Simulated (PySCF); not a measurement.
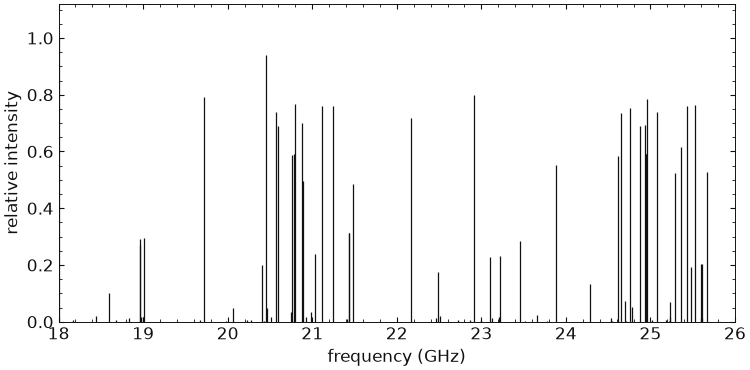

Simulated rotational absorption lines between 18 and 26 GHz at 2 K: rigid rotor with the equilibrium constants and dipole of one optimised conformer (PBE0-D3(BJ)/def2-SVP, PySCF 2.14.0), commonest isotopes; no centrifugal distortion, hyperfine structure, internal rotation or nuclear-spin weights; lines within 1 MHz of each other are summed.

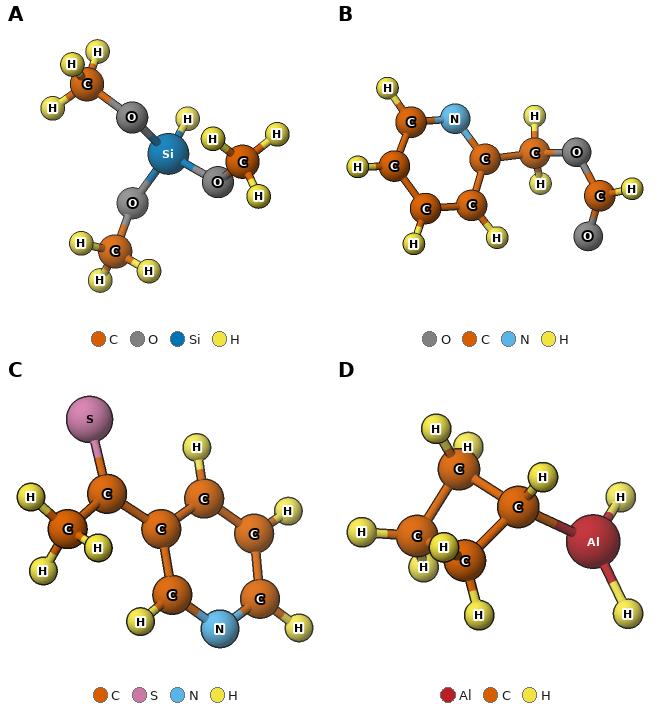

Which molecule gives this spectrum? Choose among the lettered structures.

Structure A, C₃H₁₀O₃Si (trimethoxysilane), SMILES CO[SiH](OC)OC. Rotational constants A, B, C = 2.153, 2.014, 1.225 GHz, |μa|, |μb|, |μc| = 0.23, 1.00, 1.06 D.

Caveats: coarse grid, loose stop and no frequency check, small forces are noise and the end may be a saddle.

Timing: 4 timed runs behind this (PBE0-D3(BJ)/def2-SVP geometry optimisation; inputs of 14 to 17 atoms) needed 2.5 to 6.6 min of wall time each, on one thread of Intel Xeon at 2.5 GHz. The hosts were shared with other jobs, which can slow a run.
